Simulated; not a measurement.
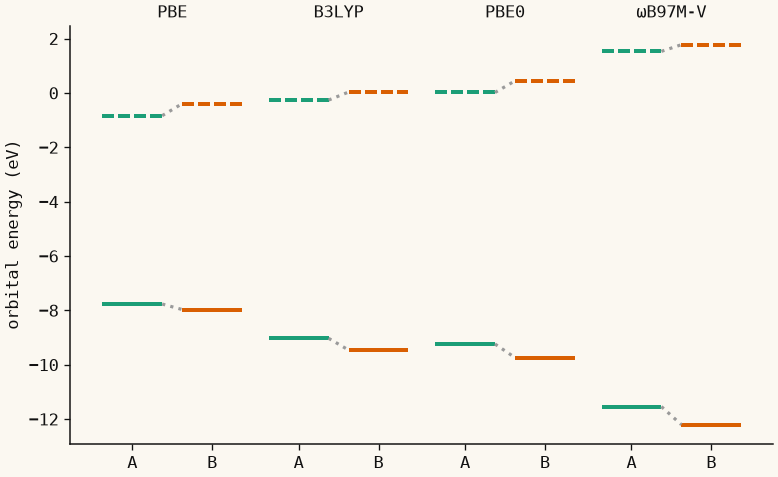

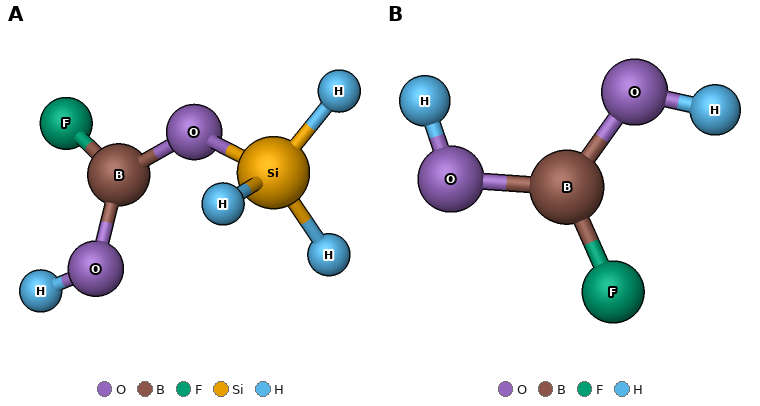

One change: A, BSiH₄O₂F (SMILES OB(F)O[SiH3]), becomes B, BH₂O₂F (SMILES OB(O)F). SiH₃ on O is replaced by H. HOMO (solid) and LUMO (dashed) computed in def2-TZVPP at PBE0-D4/def2-TZVP geometries, both minima by their frequencies, gas phase. Empty levels above zero depend strongly on the basis.

### What does the change do to HOMO and LUMO?

PBE: the HOMO falls by 0.20 eV, the LUMO rises by 0.44 eV, and the separation goes from 6.93 to 7.57 eV. B3LYP: the HOMO falls by 0.43 eV, the LUMO rises by 0.29 eV, and the separation goes from 8.77 to 9.49 eV. PBE0: the HOMO falls by 0.50 eV, the LUMO rises by 0.43 eV, and the separation goes from 9.25 to 10.18 eV. ωB97M-V: the HOMO falls by 0.67 eV, the LUMO rises by 0.24 eV, and the separation goes from 13.07 to 13.98 eV.

### Do the functionals agree on the effect?

They agree on the direction for both levels; the HOMO shift lies between −0.67 and −0.20 eV and the LUMO shift between 0.24 and 0.44 eV, while the separations themselves differ by up to 6.4 eV between functionals.

Known limits of this run: one conformer of each flexible molecule.
